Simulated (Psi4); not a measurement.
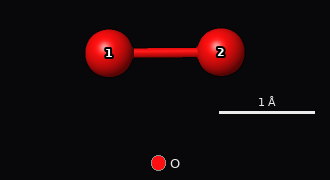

**Figure 1.** The input geometry (ball-and-stick view, seen at a tilt; atoms are numbered from 1 in the order of the input).

**Run report: O2, single-point calculation**

The run: single-point calculation of O2, multiplicity 3. Method and program: PBE/def2-TZVPP, UKS, dispersion D4 (Psi4 1.11).

The geometry was optimised with PBE0/def2-TZVP.

## Input file (o2.dat)
```
memory 3300 MB

molecule molecule1 {
  0 3
  O      0.580228    -0.141329     0.264792
  O     -0.454774     0.155963    -0.248297
  units angstrom
  symmetry c1
}

set globals {
  basis                def2-TZVPP
  reference            uks
  scf_type             df
  dft_radial_points    99
  dft_spherical_points 590
}

E, wfn = energy('pbe-d4', return_wfn=True)
print_variables()
```

Run on 2 threads of Intel Xeon @ 2.50GHz (Skylake/Cascade Lake), 189 GiB of memory available, shared host.

Launched with:
```bash
psi4 -i o2.dat -o o2.out -n 2
```

## What the program printed
```
Psi4 1.11 release

   => Loading Basis Set <=

    Name: DEF2-TZVPP
    Role: ORBITAL
    Keyword: BASIS

   => PBE-D4(BJ,EEQ)ATM: Empirical Dispersion <=

        a1 =       0.385750
        a2 =       4.806885
       alp =      16.000000
        s6 =       1.000000
        s8 =       0.959481
        s9 =       1.000000
        ga =       3.000000
        gc =       2.000000
        wf =       6.000000

         ---------------------------------------------------------
                                   SCF
                              UKS Reference
                        2 Threads,   3147 MiB Core
         ---------------------------------------------------------

  ==> Geometry <==

    Molecular point group: c1
    Full point group: D_inf_h

    Geometry (in Angstrom), charge = 0, multiplicity = 3:

       Center              X                  Y                   Z               Mass
    ------------   -----------------  -----------------  -----------------  -----------------
         O            0.596420991245    -0.000000000000    -0.000000000000    15.994914619570
         O           -0.596420991245     0.000000000000     0.000000000000    15.994914619570

  Running in c1 symmetry.

  Rotational constants: A = ************  B =      1.48142  C =      1.48142 [cm^-1]
  Rotational constants: A = ************  B =  44411.90857  C =  44411.90857 [MHz]
  Nuclear repulsion =   28.392144123066053

  Charge       = 0
  Multiplicity = 3
  Electrons    = 16
  Nalpha       = 9
  Nbeta        = 7

  ==> Algorithm <==

  SCF Algorithm Type is DF.
  DIIS enabled.
  MOM disabled.
  Fractional occupation disabled.
  Guess Type is SAD.
  Energy threshold   = 1.00e-06
  Density threshold  = 1.00e-06
  Integral threshold = 1.00e-12

  ==> Primary Basis <==

  Basis Set: DEF2-TZVPP
    Blend: DEF2-TZVPP
    Number of shells: 22
    Number of basis functions: 62
    Number of Cartesian functions: 72
    Spherical Harmonics?: true
    Max angular momentum: 3

  ==> DFT Potential <==

   => LibXC <=

    Version 7.1.2

   => Composite Functional: PBE-D4BJEEQATM <=

    PBE GGA Exchange-Correlation Functional

    Deriv               =              1
    GGA                 =           TRUE
    Meta                =          FALSE

    Exchange Hybrid     =          FALSE
    MP2 Hybrid          =          FALSE

   => Exchange Functionals <=

    1.0000     XC_GGA_X_PBE

   => Correlation Functionals <=

    1.0000     XC_GGA_C_PBE

   => LibXC Density Thresholds  <==

    XC_GGA_C_PBE:  1.00E-12
    XC_GGA_X_PBE:  1.00E-15

   => Molecular Quadrature <=

    Radial Scheme          =       TREUTLER
    Pruning Scheme         =           NONE
    Nuclear Scheme         =       TREUTLER

    Blocking Scheme        =         OCTREE
    BS radius alpha        =              1
    Pruning alpha          =              1
    Radial Points          =             99
    Spherical Points       =            590
    Total Points           =         110896
    Total Blocks           =            908
    Max Points             =            254
    Max Functions          =             61
    Weights Tolerance      =       1.00E-15

   => Loading Basis Set <=

    Name: (DEF2-TZVPP AUX)
    Role: JKFIT
    Keyword: DF_BASIS_SCF

  ==> Integral Setup <==

  DFHelper Memory: AOs need 0.005 GiB; user supplied 2.125 GiB.
  SCF_SUBTYPE=INCORE selected. In-core MEM_DF algorithm will be used.
  Using in-core AOs.

  ==> MemDFJK: Density-Fitted J/K Matrices <==

    J tasked:                   Yes
    K tasked:                    No
    wK tasked:                   No
    Memory [MiB]:              2175
    Algorithm:                 Core
    Schwarz Cutoff:           1E-12
    Mask sparsity (%):       0.0520
    Fitting Condition:        1E-10

   => Auxiliary Basis Set <=

  Basis Set: (DEF2-TZVPP AUX)
    Blend: DEF2-UNIVERSAL-JKFIT
    Number of shells: 50
    Number of basis functions: 154
    Number of Cartesian functions: 186
    Spherical Harmonics?: true
    Max angular momentum: 4

  Cached 100.0% of DFT collocation blocks in 0.180 [GiB].

  Minimum eigenvalue in the overlap matrix is 1.6313773982E-03.
  Reciprocal condition number of the overlap matrix is 3.6987206347E-04.
    Using symmetric orthogonalization.

  ==> Pre-Iterations <==

  SCF Guess: Superposition of Atomic Densities via on-the-fly atomic UHF (no occupation information).

   -------------------------
    Irrep   Nso     Nmo
   -------------------------
     A         62      62
   -------------------------
    Total      62      62
   -------------------------

  ==> Iterations <==

                           Total Energy        Delta E     RMS |[F,P]|

   @DF-UKS iter SAD:  -149.99966809350661   -1.50000e+02   0.00000e+00
   @DF-UKS iter   1:  -150.22081728551041   -2.21149e-01   4.64301e-03 ADIIS/DIIS
   @DF-UKS iter   2:  -150.22441546501909   -3.59818e-03   4.26687e-03 ADIIS/DIIS
   @DF-UKS iter   3:  -150.24797778227284   -2.35623e-02   4.67152e-04 ADIIS/DIIS
   @DF-UKS iter   4:  -150.24825534235191   -2.77560e-04   9.78799e-05 DIIS
   @DF-UKS iter   5:  -150.24826771832579   -1.23760e-05   3.69685e-06 DIIS
   @DF-UKS iter   6:  -150.24826774272853   -2.44027e-08   5.51672e-07 DIIS
  Energy and wave function converged.

  ==> Post-Iterations <==

   Electrons on quadrature grid:
      Nalpha   =    9.0000000145 ; deviation = 1.449e-08
      Nbeta    =    7.0000000121 ; deviation = 1.215e-08
      Ntotal   =   16.0000000266 ; deviation = 2.664e-08

   @Spin Contamination Metric:   4.214213352E-03
   @S^2 Expected:                2.000000000E+00
   @S^2 Observed:                2.004214213E+00
   @S   Expected:                1.000000000E+00
   @S   Observed:                1.000000000E+00

    Orbital Energies [Eh]
    ---------------------

    Alpha Occupied:

       1A    -18.898263     2A    -18.898225     3A     -1.218882
       4A     -0.745645     5A     -0.500461     6A     -0.500461
       7A     -0.496947     8A     -0.242924     9A     -0.242924

    Alpha Virtual:

      10A      0.138299    11A      0.282583    12A      0.332943
      13A      0.332943    14A      0.371225    15A      0.393880
      16A      0.445113    17A      0.445113    18A      0.704738
      19A      1.139230    20A      1.139230    21A      1.230972
      22A      1.230972    23A      1.541052    24A      1.541052
      25A      1.760734    26A      2.012172    27A      2.012172
      28A      2.021750    29A      2.280426    30A      2.280426
      31A      2.410967    32A      2.633853    33A      2.633853
      34A      2.643451    35A      2.759888    36A      4.116170
      37A      4.434599    38A      4.434599    39A      4.496550
      40A      4.496550    41A      4.759559    42A      4.759559
      43A      4.865678    44A      5.014916    45A      5.014916
      46A      5.569601    47A      5.569601    48A      5.867658
      49A      5.867658    50A      6.093358    51A      6.093358
      52A      6.141687    53A      6.141687    54A      6.204300
      55A      6.256915    56A      6.256915    57A      7.095409
      58A      7.095409    59A      7.307077    60A      8.501921
      61A     42.580980    62A     43.097182

    Beta Occupied:

       1A    -18.872183     2A    -18.872135     3A     -1.175768
       4A     -0.679779     5A     -0.462852     6A     -0.431911
       7A     -0.431911

    Beta Virtual:

       8A     -0.157523     9A     -0.157523    10A      0.170379
      11A      0.301221    12A      0.358537    13A      0.358537
      14A      0.392975    15A      0.400843    16A      0.476142
      17A      0.476142    18A      0.728690    19A      1.183730
      20A      1.183730    21A      1.256460    22A      1.256460
      23A      1.602168    24A      1.602168    25A      1.785750
      26A      2.043396    27A      2.056834    28A      2.056834
      29A      2.348033    30A      2.348033    31A      2.457494
      32A      2.695063    33A      2.697302    34A      2.697302
      35A      2.783398    36A      4.150012    37A      4.479153
      38A      4.479153    39A      4.529968    40A      4.529968
      41A      4.839468    42A      4.839468    43A      4.910333
      44A      5.099110    45A      5.099110    46A      5.633774
      47A      5.633774    48A      5.979381    49A      5.979382
      50A      6.197376    51A      6.197376    52A      6.203713
      53A      6.203713    54A      6.245831    55A      6.315083
      56A      6.315083    57A      7.137051    58A      7.137051
      59A      7.338391    60A      8.541595    61A     42.610263
      62A     43.126417

    Final Occupation by Irrep:
              A
    DOCC [     7 ]
    SOCC [     2 ]
    NA   [     9 ]
    NB   [     7 ]

  @DF-UKS Final Energy:  -150.24826774272853

   => Energetics <=

    Nuclear Repulsion Energy =             28.3921441230660534
    One-Electron Energy =                -262.5348015732008662
    Two-Electron Energy =                 100.8014645598476733
    DFT Exchange-Correlation Energy =     -16.9067960196498461
    Empirical Dispersion Energy =          -0.0002788327915525
    VV10 Nonlocal Energy =                  0.0000000000000000
    Total Energy =                       -150.2482677427285296

  UHF NO Occupations:
  HONO-2 :    7  A 1.9992943
  HONO-1 :    8  A 1.0000000
  HONO-0 :    9  A 1.0000000
  LUNO+0 :   10  A 0.0007057
  LUNO+1 :   11  A 0.0007057
  LUNO+2 :   12  A 0.0004487
  LUNO+3 :   13  A 0.0002147

Computation Completed

Properties will be evaluated at   0.000000,   0.000000,   0.000000 [a0]

Properties computed using the SCF density matrix

 Multipole Moments:

 ------------------------------------------------------------------------------------
     Multipole            Electronic (a.u.)      Nuclear  (a.u.)        Total (a.u.)
 ------------------------------------------------------------------------------------

 L = 1.  Multiply by 2.5417464519 to convert [e a0] to [Debye]
 Dipole X            :         -0.0000000            0.0000000           -0.0000000
 Dipole Y            :          0.0000000            0.0000000            0.0000000
 Dipole Z            :         -0.0000000            0.0000000           -0.0000000
 Magnitude           :                                                    0.0000000

 ------------------------------------------------------------------------------------

	total time  =          7 seconds =       0.12 minutes

  Variable Map:
  ----------------------------------------------------------------------------
  "CURRENT ENERGY"                                 =>    -150.248267742729
  "CURRENT REFERENCE ENERGY"                       =>    -150.248267742729
  "DD SOLVATION ENERGY"                            =>       0.000000000000
  "DFT FUNCTIONAL TOTAL ENERGY"                    =>    -150.247988909937
  "DFT TOTAL ENERGY"                               =>    -150.248267742729
  "DFT VV10 ENERGY"                                =>       0.000000000000
  "DFT XC ENERGY"                                  =>     -16.906796019650
  "DISPERSION CORRECTION ENERGY"                   =>      -0.000278832792
  "GRID ELECTRONS ALPHA"                           =>       9.000000014492
  "GRID ELECTRONS BETA"                            =>       7.000000012145
  "GRID ELECTRONS TOTAL"                           =>      16.000000026638
  "NUCLEAR REPULSION ENERGY"                       =>      28.392144123066
  "ONE-ELECTRON ENERGY"                            =>    -262.534801573201
  "PBE-D4(BJ,EEQ)ATM DISPERSION CORRECTION ENERGY" =>      -0.000278832792
  "PCM POLARIZATION ENERGY"                        =>       0.000000000000
  "PE ENERGY"                                      =>       0.000000000000
  "SCF ITERATION ENERGY"                           =>    -150.248267742729
  "SCF ITERATIONS"                                 =>       6.000000000000
  "SCF TOTAL ENERGY"                               =>    -150.248267742729
  "TWO-ELECTRON ENERGY"                            =>     100.801464559848
  "XC GRID RADIAL POINTS"                          =>      99.000000000000
  "XC GRID SPHERICAL POINTS"                       =>     590.000000000000
  "XC GRID TOTAL POINTS"                           =>  110896.000000000000

  Array Variable Map:
  ----------------------------------------------------------------------------
  "CURRENT DIPOLE"                                 =>      -0.000000008200 ... -0.000000000000 1 by 3
  "SCF DIPOLE"                                     =>      -0.000000008200 ... -0.000000000000 1 by 3
  "SCF TOTAL ENERGIES"                             =>    -149.999668093507 ... -150.248267742729 1 by 7

    Psi4 run time: 0:00:07.93
```

## Results in brief

```json
{"quantity": "outcome", "value": "converged"}
{"quantity": "total energy", "value": "−150.248268 hartree"}
{"quantity": "dispersion energy", "value": "−0.000279 hartree"}
{"quantity": "basis functions", "value": "62"}
{"quantity": "⟨S²⟩", "value": "2.004"}
{"quantity": "dipole moment", "value": "0.00 D"}
{"quantity": "wall time", "value": "11 s (CPU time 17 s)"}
{"quantity": "peak memory", "value": "0.4 GiB"}
```
